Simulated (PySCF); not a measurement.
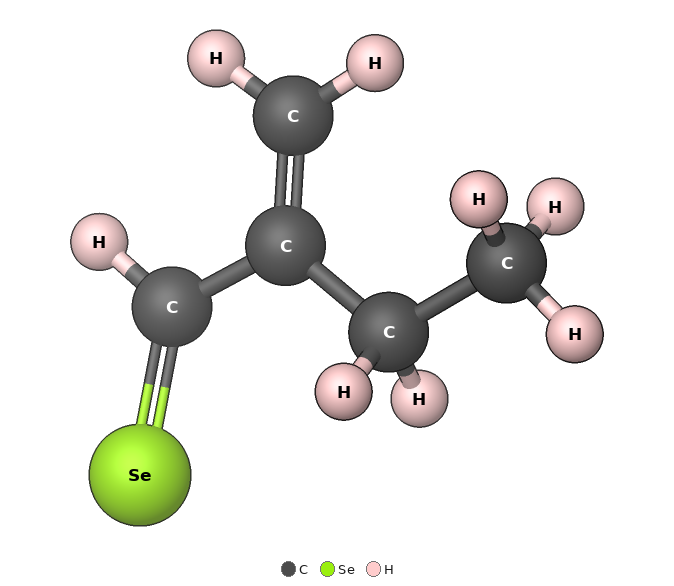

The geometry was computed by an optimisation with GFN2-xTB. No frequency run is at hand to confirm it as a minimum. Level of theory: PBE0/pcSseg-1, gas phase (PySCF 2.14.0).

> Give the LUMO energy (Kohn–Sham orbital) at this level.

−2.80 eV.

> What is the HOMO energy (Kohn–Sham orbital)?

−6.10 eV.

> Estimate the dipole moment.

2.67 D.

The geometry is semi-empirical. Around Se such bond lengths and angles can be off by a tenth of an ångström or more and by several degrees, and values that hang on the shape move with them.

Cost: the PBE0/pcSseg-1 NMR shielding run behind this (14 atoms in its input) needed 23 s of wall time on one thread of Arm Neoverse V1, with a peak memory of 0.82 GiB. The host was shared, so the time is rough.
